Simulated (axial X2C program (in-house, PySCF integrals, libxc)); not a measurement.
BiGe: relativistic diatomic calculation

BiGe, single determinant with M_S = 1/2 and |Λ| = 1. Computed at this level: M06, spin-free X2C-1e, Bi dyall-cv3z, Ge dyall-cv3z (cores contracted) (axial X2C program (in-house, PySCF integrals, libxc)).

**The input**
```
{"zs": [83, 32], "q": 0, "bas": ["dyall-cv3z", "dyall-cv3z"], "levels": ["PBE0", "HF", "M06"], "cc": true, "r0": 2.72, "thr": -1.0, "nmax": 90, "npts": 10, "nst": 2, "ntry": 6}
```

The line is the task of a batch: nuclear charges, charge, bases, the levels to run, a first guess of the distance and further settings. This report covers M06 without spin-orbit coupling. The log is that of the reference distance 2.543 Å.

Hardware: 1 thread of Arm Neoverse V1, 24 GiB of memory available, shared host.

The run was one of a batch that the task file lists, launched with:
```bash
python <driver script> task.json out
```

**Output**
```
spin-free X2C-1e  M06
basis functions 263  fitting functions 1473  grid points 5803
iter        total energy     max residual
   1     -23634.747426284     5.54e-01
   2     -23634.762410956     1.74e-02
   3     -23634.764151671     5.92e-02
   4     -23634.764517658     5.99e-03
   5     -23634.764598882     1.02e-02
   6     -23634.764627571     1.75e-03
   7     -23634.764631738     1.43e-03
   8     -23634.764632999     4.68e-04
   9     -23634.764633112     1.31e-04
  10     -23634.764633118     1.59e-05
converged
one-electron -33466.46391053  Coulomb 9763.27850082  exact exchange -128.53959924  xc functional -355.73119799  nuclear repulsion 552.69157381
```

**The points of the curve**

```
R (Å)    E (hartree)  dipole (D; origin at the first atom, positive when the second is positive)  highest filled (eV)  lowest empty (eV)
2.390  −23634.758242                                                                       −0.23                −5.81              −4.22
2.467  −23634.763142                                                                       −0.09                −5.83              −4.12
2.543  −23634.764633                                                                        0.05                −5.73              −4.04
2.632  −23634.763102                                                                        0.21                −5.61              −3.95
2.721  −23634.758997                                                                        0.37                −5.51              −3.87
```

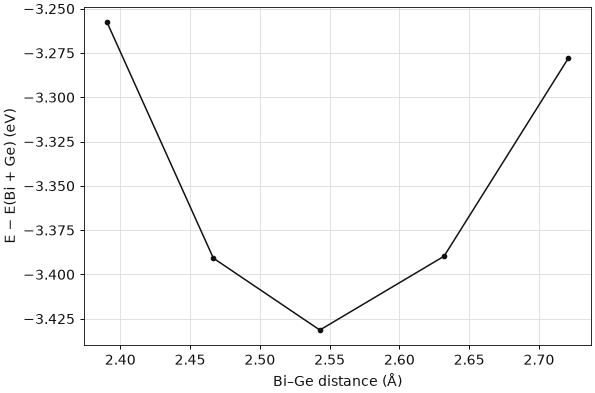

**Figure 1.** Energy at 5 bond lengths, for one set of occupations held fixed; the line joins the points. A polynomial of degree 3 through 5 points gives rₑ = 2.545 Å, ωₑ = 245.3 cm⁻¹ and Bₑ = 0.04767 cm⁻¹. The minimum lies 3.43 eV below Bi + Ge, each computed as one determinant at the same level.

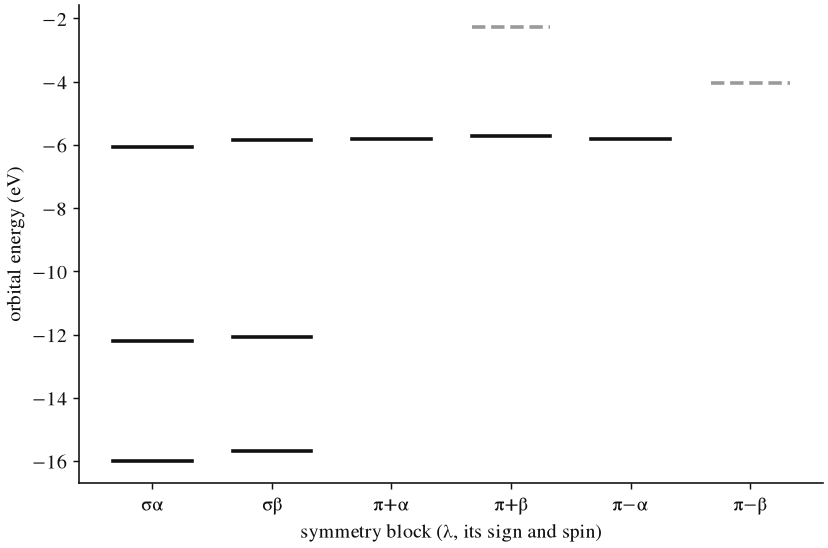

**Figure 2.** Orbital energies near the frontier at 2.54 Å, filled (solid) and empty (dashed); a label such as π−α means λ = −1 and α spin. The highest filled orbital (π+β; 62 % Bi p, 34 % Ge p) lies at −5.73 eV, the lowest empty one (π−β; 61 % Bi p, 37 % Ge p) at −4.04 eV.

**Summary**

```tsv
quantity	value
outcome	converged
bond length rₑ	2.545 Å
ωₑ	245.3 cm⁻¹
energy at the minimum	−23634.76463 hartree
depth below the fragments	3.43 eV
largest ⟨S²⟩ along the curve	0.75
wall time	14 s
peak memory	0.74 GiB
```

**Notes**

Caveats: 5 of the 10 points asked for were kept.
